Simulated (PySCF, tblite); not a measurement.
# C₅H₈: changes of charge, electronic excitations, EPR parameters, part 2 of 3

tblite 0.8.0 and PySCF 2.14.0. Atoms count from 0. The steps go on from the part before.

## 8. Geometry optimisation with GFN2-xTB

This step treats C₅H₈+ (doublet), labelled `C[C]=[C+]CC` (the label fixes atoms and charge, not where charge and spin sit).

The job: settings as JSON, then the geometry in Å.

```
{"job": {"kind": "relax", "xc": "GFN2-xTB", "basis": "xTB"}, "charge": 1, "multiplicity": 2}
C      2.723600     0.405100     0.367900
C      1.326200    -0.004900     0.109500
C      0.214300    -0.380900    -0.067000
C     -1.188200    -0.765700    -0.322400
C     -2.211400     0.273100     0.122200
H      2.762900     1.059300     1.251300
H      3.108800     0.980800    -0.494900
H      3.380500    -0.443700     0.548100
H     -1.370100    -1.726600     0.243600
H     -1.323100    -1.029200    -1.364900
H     -2.127300     0.508400     1.174900
H     -2.064600     1.204000    -0.450300
H     -3.243700    -0.074000    -0.064200
```

What it wrote:

```text
step      E/eV     max force
  0    -386.86848    5.952
  1    -386.48656    9.232
  2    -387.06505    1.412
  3    -387.08949    0.571
  4    -387.10206    0.475
  5    -387.12229    0.203
  6    -387.12578    0.178
  7    -387.13289    0.142
  8    -387.13405    0.090
  9    -387.13483    0.068
 10    -387.13523    0.060
 11    -387.13561    0.046
 12    -387.13579    0.033
 13    -387.13588    0.027
 14    -387.13593    0.025
 15    -387.13600    0.021
 16    -387.13606    0.021
 17    -387.13613    0.023
 18    -387.13620    0.020
 19    -387.13627    0.024
 20    -387.13634    0.025
 21    -387.13642    0.021
 22    -387.13648    0.020
 23    -387.13653    0.024
 24    -387.13658    0.028
 25    -387.13664    0.024
 26    -387.13670    0.018
 27    -387.13675    0.015
 28    -387.13677    0.015
 29    -387.13680    0.014
 30    -387.13684    0.021
 31    -387.13688    0.023
 32    -387.13692    0.017
 33    -387.13694    0.011
 34    -387.13696    0.017
 35    -387.13699    0.018
 36    -387.13701    0.013
 37    -387.13703    0.009
```

Hardware: 1 thread of Arm Neoverse V1, shared host.

The steps of the relaxation: (not every step is listed) (the energy doesn't fall at every step)

| step | energy from step 0 (eV) | largest force (eV/Å) |
| --- | --- | --- |
| 0 | 0.0000 | 5.9523 |
| 1 | 0.3819 | 9.2324 |
| 2 | -0.1966 | 1.4117 |
| 3 | -0.2210 | 0.5713 |
| 4 | -0.2336 | 0.4745 |
| 5 | -0.2538 | 0.2027 |
| 6 | -0.2573 | 0.1779 |
| 7 | -0.2644 | 0.1424 |
| 8 | -0.2656 | 0.0902 |
| 10 | -0.2668 | 0.0598 |
| 12 | -0.2673 | 0.0334 |
| 14 | -0.2674 | 0.0250 |
| 16 | -0.2676 | 0.0208 |
| 18 | -0.2677 | 0.0202 |
| 20 | -0.2679 | 0.0251 |
| 22 | -0.2680 | 0.0203 |
| 24 | -0.2681 | 0.0275 |
| 26 | -0.2682 | 0.0181 |
| 28 | -0.2683 | 0.0149 |
| 30 | -0.2684 | 0.0210 |
| 32 | -0.2684 | 0.0169 |
| 33 | -0.2685 | 0.0112 |
| 34 | -0.2685 | 0.0169 |
| 35 | -0.2685 | 0.0182 |
| 36 | -0.2685 | 0.0129 |
| 37 | -0.2686 | 0.0094 |

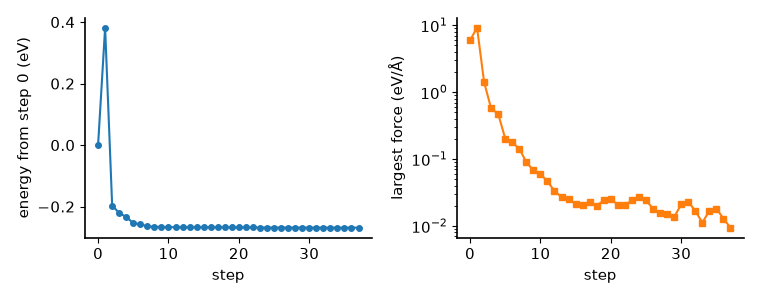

Energy and force, step by step.

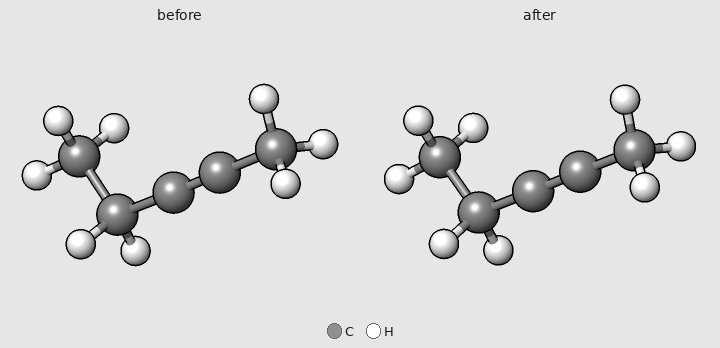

The geometry before (left) and after (right).

Distances of close pairs at the start and the end, largest changes first:

| bond | before (Å) | after (Å) | change (Å) |
| --- | --- | --- | --- |
| C0–C1 | 1.479 | 1.410 | -0.069 |
| C2–C3 | 1.477 | 1.415 | -0.062 |
| C1–C2 | 1.187 | 1.225 | +0.038 |
| C3–H8 | 1.130 | 1.106 | -0.024 |
| C3–H9 | 1.084 | 1.106 | +0.022 |
| C4–H12 | 1.105 | 1.086 | -0.019 |
| C3–C4 | 1.524 | 1.510 | -0.015 |
| C4–H11 | 1.103 | 1.092 | -0.011 |

The final coordinates are the input of the step that follows.

## 9. Vibrational analysis with GFN2-xTB

The job: settings as JSON, then the geometry in Å.

```
{"job": {"kind": "ir", "xc": "GFN2-xTB", "basis": "xTB"}, "charge": 1, "multiplicity": 2}
C      2.685143     0.386327     0.375716
C      1.347229     0.004835     0.147969
C      0.191027    -0.347636    -0.052264
C     -1.152388    -0.729555    -0.279892
C     -2.212825     0.271402     0.111139
H      2.759489     1.066572     1.228347
H      3.057799     0.942086    -0.496674
H      3.331640    -0.486260     0.496453
H     -1.326281    -1.698970     0.223761
H     -1.256253    -1.013235    -1.344012
H     -2.145332     0.526909     1.170506
H     -2.089048     1.210185    -0.432719
H     -3.202277    -0.126966    -0.094530
```

What it wrote:

```text
mode    cm-1     km/mol
  1     -21.3     10.08
  2     121.0      0.32
  3     134.2      2.79
  4     200.3     18.61
  5     289.2      5.52
  6     380.1      3.07
  7     467.5      7.03
  8     610.5     90.36
  9     764.3      1.09
 10     871.5     40.79
 11     881.3     36.75
 12     957.5     27.58
 13    1013.9     21.50
 14    1022.4     22.92
 15    1072.3     82.97
 16    1184.2     28.01
 17    1245.8     66.60
 18    1247.9    380.51
 19    1281.8    172.45
 20    1320.8     85.13
 21    1371.5    189.34
 22    1373.0     50.56
 23    1379.5     55.92
 24    1432.8     13.39
 25    2238.6    384.34
 26    2775.5     36.76
 27    2834.1     81.18
 28    2886.0     88.00
 29    2969.5    125.22
 30    2979.3      5.81
 31    2981.8     26.74
 32    3001.9     84.84
 33    3068.8      4.14
ZPE 277.415  H(298)-E 298.979  G(298)-E 195.712 kJ/mol  S 346.36 J/(mol K)
```

Hardware: 1 thread of Arm Neoverse V1, shared host.

Which atoms move in the most intense modes:

| cm⁻¹ | km/mol | atoms |
| --- | --- | --- |
| 610 | 90.4 | C3 27 %, H8 27 %, H9 26 %, C2 10 % |
| 1248 | 380.5 | H8 40 %, H9 37 % |
| 1282 | 172.4 | H5 28 %, H7 25 %, H6 25 % |
| 1321 | 85.1 | C3 30 %, H7 20 %, H5 18 %, C1 11 % |
| 1372 | 189.3 | H11 35 %, H10 28 %, H12 17 % |
| 2239 | 384.3 | C1 49 %, C2 48 % |
| 2886 | 88.0 | H6 90 % |
| 2970 | 125.2 | H5 74 %, H7 18 % |

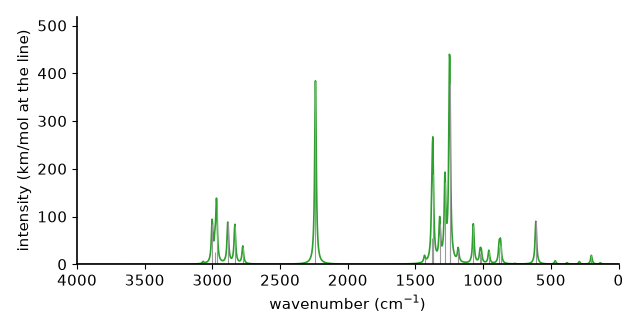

The infrared spectrum from these modes, unscaled. Lines are broadened to a width of 14 cm⁻¹ (Lorentzian).

## 10. Geometry optimisation at PBE0-D3(BJ)/def2-SVP

This step treats C₅H₈+ (doublet), labelled `C[C]=[C+]CC` (the label fixes atoms and charge, not where charge and spin sit).

Settings changed since step 9:

```diff
@@ -1,2 +1,2 @@
-{"job": {"kind": "ir", "xc": "GFN2-xTB", "basis": "xTB"}, "charge": 1, "multiplicity": 2}
+{"job": {"xc": "PBE0", "basis": "def2-SVP", "d3": "d3bj", "grid": 1, "kind": "geom"}, "charge": 1, "multiplicity": 2}
 C      2.685143     0.386327     0.375716
```

What it wrote:

```text
step   0  E = -194.57508221  max force = 0.044260
step   1  E = -194.57788387  max force = 0.002882
step   2  E = -194.57793877  max force = 0.000339
step   3  E = -194.57794478  max force = 0.000237
optimisation converged
```

Run time: 25 s. Hardware: 1 thread of Arm Neoverse V1, shared host; peak memory 0.45 GiB.

Relaxation path:

| step | energy from step 0 (eV) | largest force component (eV/Å) |
| --- | --- | --- |
| 0 | 0.0000 | 2.2759 |
| 1 | -0.0762 | 0.1482 |
| 2 | -0.0777 | 0.0174 |
| 3 | -0.0779 | 0.0122 |

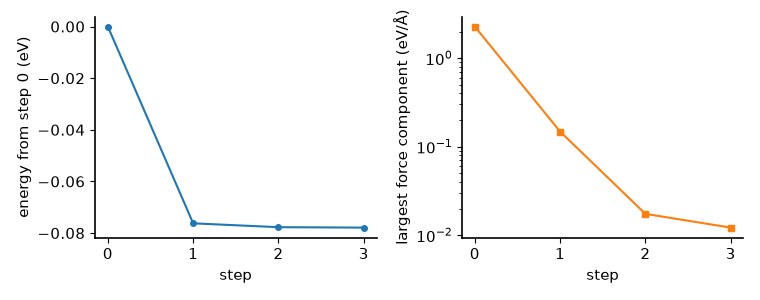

Energy and force, step by step.

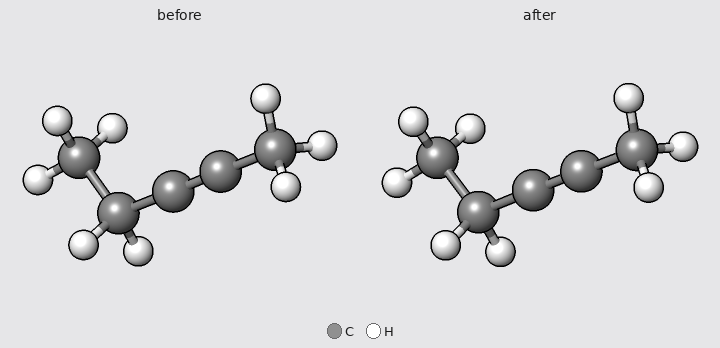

Before and after, at one scale.

Close pairs (by a distance rule), those that changed most:

| bond | before (Å) | after (Å) | change (Å) |
| --- | --- | --- | --- |
| C1–C2 | 1.225 | 1.252 | +0.027 |
| C0–H6 | 1.099 | 1.114 | +0.014 |
| C3–H8 | 1.106 | 1.118 | +0.012 |
| C0–C1 | 1.410 | 1.421 | +0.012 |
| C3–C4 | 1.510 | 1.521 | +0.012 |
| C4–H12 | 1.086 | 1.098 | +0.011 |
| C3–H9 | 1.106 | 1.117 | +0.011 |
| C0–H5 | 1.093 | 1.103 | +0.010 |

The next job starts from the end point, and lists it.

| at the end point | value |
| --- | --- |
| point group (found at 0.08 Å tolerance) | C1 |
| rotational constants (GHz, main isotopes) | 22.179, 2.029, 1.924 |
| ⟨S²⟩ | 0.752 |

## 11. Harmonic vibrations (C5H8+ (doublet), C[C]=[C+]CC): PBE0-D3(BJ)/def2-SVP

The job: settings as JSON, then the geometry in Å.

```
{"job": {"xc": "PBE0", "basis": "def2-SVP", "d3": "d3bj", "grid": 2, "kind": "hessian"}, "charge": 1, "multiplicity": 2}
C      2.725164     0.382665     0.388569
C      1.372441     0.003163     0.173164
C      0.181398    -0.323265    -0.035527
C     -1.165546    -0.706056    -0.270270
C     -2.263808     0.276216     0.108290
H      2.823908     1.081556     1.236066
H      3.059193     0.936810    -0.517993
H      3.388854    -0.491235     0.492676
H     -1.282999    -1.701265     0.225204
H     -1.210451    -1.019608    -1.341675
H     -2.236357     0.507616     1.182424
H     -2.165351     1.215814    -0.453363
H     -3.240858    -0.165918    -0.125573
```

What it wrote:

```text
coarse grid: 10392 points
cycle   1  E = -194.5268743603  dE =  6.867e-01  |g| = 1.883e-01  |ddm| = 2.590e+00
cycle   2  E = -194.5240019063  dE =  2.872e-03  |g| = 2.003e-01  |ddm| = 5.613e-01
cycle   3  E = -194.5468558332  dE = -2.285e-02  |g| = 3.857e-02  |ddm| = 2.288e-01
cycle   4  E = -194.5475417366  dE = -6.859e-04  |g| = 1.780e-02  |ddm| = 5.239e-02
cycle   5  E = -194.5477026378  dE = -1.609e-04  |g| = 6.700e-03  |ddm| = 2.130e-02
cycle   6  E = -194.5477257559  dE = -2.312e-05  |g| = 3.524e-03  |ddm| = 8.386e-03
cycle   7  E = -194.5477330259  dE = -7.270e-06  |g| = 6.390e-04  |ddm| = 3.822e-03
final grid: 99016 points
cycle   8  E = -194.5779396485  dE = -1.801e-05  |g| = 4.354e-03  |ddm| = 1.693e-02
cycle   9  E = -194.5779381611  dE =  1.487e-06  |g| = 4.751e-03  |ddm| = 7.856e-03
cycle  10  E = -194.5779495512  dE = -1.139e-05  |g| = 5.899e-04  |ddm| = 4.243e-03
cycle  11  E = -194.5779497561  dE = -2.049e-07  |g| = 1.551e-04  |ddm| = 6.736e-04
cycle  12  E = -194.5779497729  dE = -1.675e-08  |g| = 8.480e-05  |ddm| = 2.141e-04
cycle  13  E = -194.5779497823  dE = -9.360e-09  |g| = 3.137e-05  |ddm| = 1.508e-04
cycle  14  E = -194.5779497892  dE = -6.981e-09  |g| = 2.229e-05  |ddm| = 1.755e-04
cycle  15  E = -194.5779497951  dE = -5.869e-09  |g| = 1.714e-05  |ddm| = 1.887e-04
cycle  16  E = -194.5779497989  dE = -3.743e-09  |g| = 1.366e-05  |ddm| = 1.435e-04
cycle  17  E = -194.5779498045  dE = -5.658e-09  |g| = 1.022e-05  |ddm| = 2.689e-04
cycle  18  E = -194.5779498088  dE = -4.242e-09  |g| = 7.125e-06  |ddm| = 2.906e-04
cycle  19  E = -194.5779498111  dE = -2.395e-09  |g| = 4.244e-06  |ddm| = 3.173e-04
cycle  20  E = -194.5779498114  dE = -2.913e-10  |g| = 2.715e-06  |ddm| = 1.161e-04
cycle  21  E = -194.5779498115  dE = -2.620e-11  |g| = 1.550e-06  |ddm| = 3.529e-05
converged SCF energy = -194.5779498115

mode    cm-1
  1      12.0
  2     115.3
  3     131.6
  4     224.7
  5     301.5
  6     359.2
  7     506.0
  8     574.5
  9     721.4
 10     853.3
 11     890.3
 12     983.3
 13     991.3
 14    1071.2
 15    1164.8
 16    1171.0
 17    1244.9
 18    1293.7
 19    1301.8
 20    1351.5
 21    1397.8
 22    1414.4
 23    1457.7
 24    1462.9
 25    2246.7
 26    2926.5
 27    2940.9
 28    2978.5
 29    3081.2
 30    3091.6
 31    3149.2
 32    3184.1
 33    3198.7
ZPE 285.870  H(298)-E 307.405  G(298)-E 203.567 kJ/mol  S 348.27 J/(mol K)
```

Run time: 5.9 min. Hardware: 1 thread of Arm Neoverse V1, shared host; peak memory 1.8 GiB.

Zero-point energy 285.87 kJ/mol (xTB gave 277.42).

## 12. Single point (C₅H₈): wB97X-D3(BJ)/ma-def2-TZVP

Geometry: PBE0-D3(BJ)/def2-SVP, that of another charge or spin state.

Settings changed since step 11:

```diff
@@ -1,2 +1,2 @@
-{"job": {"xc": "PBE0", "basis": "def2-SVP", "d3": "d3bj", "grid": 2, "kind": "hessian"}, "charge": 1, "multiplicity": 2}
+{"job": {"kind": "sp", "xc": "wB97X", "basis": "ma-def2-TZVP", "d3": "d3bj", "grid": 2}, "charge": 0, "multiplicity": 1}
 C      2.725164     0.382665     0.388569
```

What it wrote:

```text
coarse grid: 10392 points
cycle   1  E = -195.4478412814  dE =  6.158e-01  |g| = 2.585e-01  |ddm| = 3.509e+00
cycle   2  E = -195.4652060432  dE = -1.736e-02  |g| = 1.271e-01  |ddm| = 1.447e+00
cycle   3  E = -195.4690148749  dE = -3.809e-03  |g| = 3.267e-02  |ddm| = 2.853e-01
cycle   4  E = -195.4693109007  dE = -2.960e-04  |g| = 9.967e-03  |ddm| = 1.240e-01
cycle   5  E = -195.4693294969  dE = -1.860e-05  |g| = 5.321e-03  |ddm| = 2.280e-02
cycle   6  E = -195.4693362451  dE = -6.748e-06  |g| = 1.135e-03  |ddm| = 7.622e-03
final grid: 99016 points
cycle   7  E = -195.4531436694  dE = -3.768e-05  |g| = 2.383e-03  |ddm| = 2.252e-01
cycle   8  E = -195.4531441162  dE = -4.467e-07  |g| = 1.963e-03  |ddm| = 1.446e-02
cycle   9  E = -195.4531449070  dE = -7.908e-07  |g| = 5.977e-04  |ddm| = 2.939e-03
cycle  10  E = -195.4531449814  dE = -7.441e-08  |g| = 2.135e-04  |ddm| = 9.369e-04
cycle  11  E = -195.4531449928  dE = -1.138e-08  |g| = 2.171e-05  |ddm| = 3.666e-04
cycle  12  E = -195.4531449931  dE = -2.446e-10  |g| = 8.790e-06  |ddm| = 1.175e-04
converged SCF energy = -195.4531449931
```

Run time: 10 s. Hardware: 1 thread of Arm Neoverse V1, shared host; peak memory 0.73 GiB.

## 13. Single point (C₅H₈+ (doublet), C[C]=[C+]CC): wB97X-D3(BJ)/ma-def2-TZVP

Geometry: PBE0-D3(BJ)/def2-SVP.

Settings changed since step 12:

```diff
@@ -1,2 +1,2 @@
-{"job": {"kind": "sp", "xc": "wB97X", "basis": "ma-def2-TZVP", "d3": "d3bj", "grid": 2}, "charge": 0, "multiplicity": 1}
+{"job": {"kind": "sp", "xc": "wB97X", "basis": "ma-def2-TZVP", "d3": "d3bj", "grid": 2}, "charge": 1, "multiplicity": 2}
 C      2.725164     0.382665     0.388569
```

What it wrote:

```text
final grid: 99016 points
cycle   1  E = -195.1065650152  dE = -3.195e-02  |g| = 1.713e-01  |ddm| = 1.185e+00
cycle   2  E = -195.1155747449  dE = -9.010e-03  |g| = 1.175e-01  |ddm| = 6.128e-01
cycle   3  E = -195.1227254583  dE = -7.151e-03  |g| = 1.058e-02  |ddm| = 2.326e-01
cycle   4  E = -195.1228338600  dE = -1.084e-04  |g| = 5.168e-03  |ddm| = 2.044e-02
cycle   5  E = -195.1228824525  dE = -4.859e-05  |g| = 1.805e-03  |ddm| = 2.285e-02
cycle   6  E = -195.1228909841  dE = -8.532e-06  |g| = 1.138e-03  |ddm| = 6.823e-03
cycle   7  E = -195.1228934498  dE = -2.466e-06  |g| = 4.314e-04  |ddm| = 4.849e-03
cycle   8  E = -195.1228938458  dE = -3.959e-07  |g| = 1.451e-04  |ddm| = 2.428e-03
cycle   9  E = -195.1228938907  dE = -4.495e-08  |g| = 6.634e-05  |ddm| = 5.948e-04
cycle  10  E = -195.1228938992  dE = -8.482e-09  |g| = 3.049e-05  |ddm| = 2.384e-04
converged SCF energy = -195.1228938992
```

It took 18 s on 1 thread of Arm Neoverse V1, shared host; peak memory 0.82 GiB.

(Continued in part 3 of 3.)
